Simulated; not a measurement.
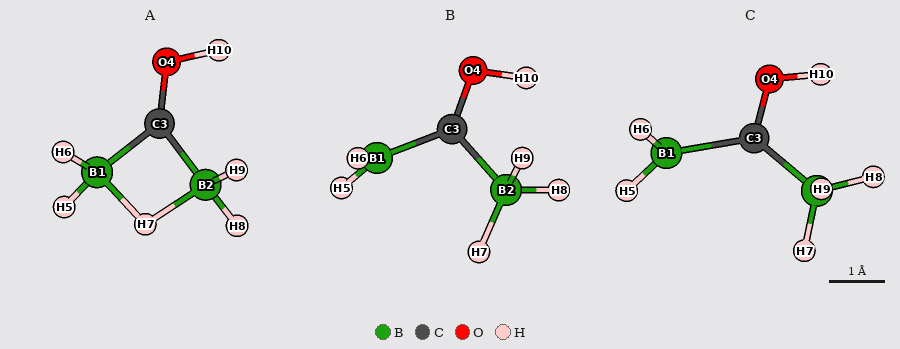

3 geometries from one relaxation of CH6B2O, in shuffled order. A ball-and-stick model, seen at a tilt.

It is one of the separated reactants of a reaction.

Theory: RKS PBE-D4/def2-SVP. Settings: force threshold 0.03 eV/Å; at most 250 steps.

### Put them in the order of the run, from the start to the converged end.

C, B, A. They are steps 0, 8, 19, at +1.340 eV, +0.535 eV relative to the last. H7 moves most after the best rigid fit: 1.36 Å. By element the largest moves are H 1.36 Å, B 0.66 Å, O 0.32 Å, C 0.31 Å. Among the contacts that change: B1–H7 3.099 → 1.401 Å, B1–B2 2.839 → 2.002 Å, B2–H7 1.150 → 1.376 Å, B1–C3 1.684 → 1.530 Å. New bonds form: B1–H7 (3.10 → 1.40 Å). Among the angles between lasting bonds that change: B1–C3–B2 121.0° → 81.6°, B2–C3–O4 121.0° → 140.9°, B1–C3–O4 118.1° → 137.5°. Groups turn about B2–C3 by about 55°. The energy falls by 1.340 eV in 19 geometry steps. Largest force component: 3 eV/Å at the start, 0.016 eV/Å at the end.

The run behind this (10 atoms in its input) needed 20 s on 2 threads of Intel Xeon Platinum 8581C. The command was `dft run in.yaml --threads 2 --pin off --events-out ev --progress --plain --max-ram 4352MiB`. The host was shared, and the program was a development build.
